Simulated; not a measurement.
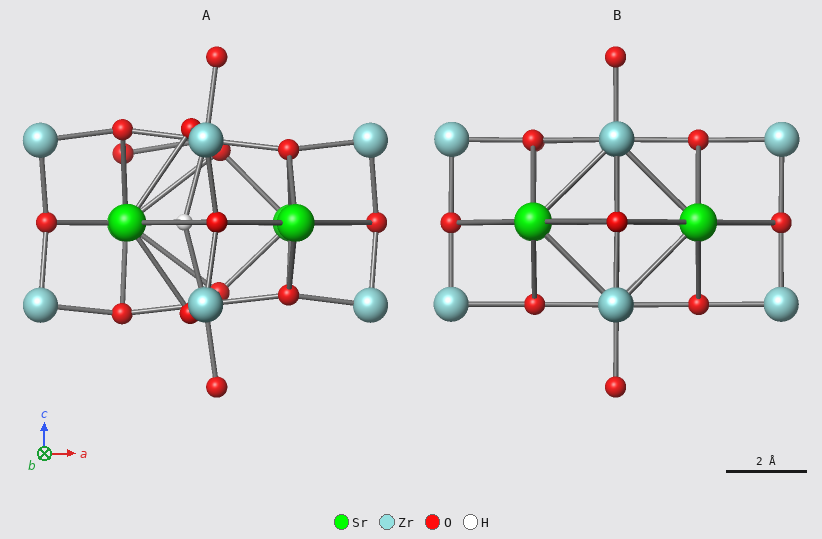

Two geometries of a defect cell of composition Sr8Zr8O23H (cell charge −1), drawn at one scale. One is the start of a relaxation, the other its converged end. A ball-and-stick model of the atoms within 5.0 Å of the atom that moves most (axes of the cell of the calculation), seen along the b axis.

Level of theory: DFT, PBEsol, PAW, plane waves. (plane-wave cutoff 420 eV; k-point mesh 1 × 1 × 1; mesh shifted by (0.25, 0.25, 0.25); collinear spin; atoms relaxed in a fixed cell; force threshold 0.03 eV/Å; at most 80 steps)

Which geometry has the lower energy?

Answer. Structure A is the relaxed one. The atoms of the start lie slightly off their symmetric places, so part of the fall in energy undoes that. The atom that moves furthest is the H atom (0.58 Å along [−3 −1 0]). By element the largest moves are H 0.58 Å, O 0.50 Å, Sr 0.31 Å, Zr 0.07 Å. The cell stays as it was. Among the contacts that change: O–Sr 2.880 → 3.539 Å, O–Sr 2.912 → 3.530 Å, O–Sr 2.899 → 3.516 Å, O–Sr 2.909 → 3.477 Å. Bond angles that change, for instance: Zr–H–Zr 179.0° → 149.2°, Zr–O–Zr 177.9° → 154.9°, Zr–O–Zr 176.3° → 154.8°. Over 21 geometry steps the energy falls by 2.442 eV per cell of the calculation. The largest force component goes from 1.2 to 0.013 eV/Å.

Limits of the set-up: the periodic images lie only 8.3 Å apart, so the values are limited by the cell's size; the cell is charged, on a uniform background, and energies carry no finite-size correction.

Cost: the PBEsol relaxation behind this (40 atoms in its input) needed 17 s on one NVIDIA GB200 GPU, with 8 threads of Arm Neoverse V2. Command: `dft run in.yaml --threads 8 --pin off --max-ram 118750MiB --runs-dir r --events-out ev --progress --plain --backend cuda --devices 0, --max-vram 170GiB`. The host was shared, so the time is rough. The program was a development build.
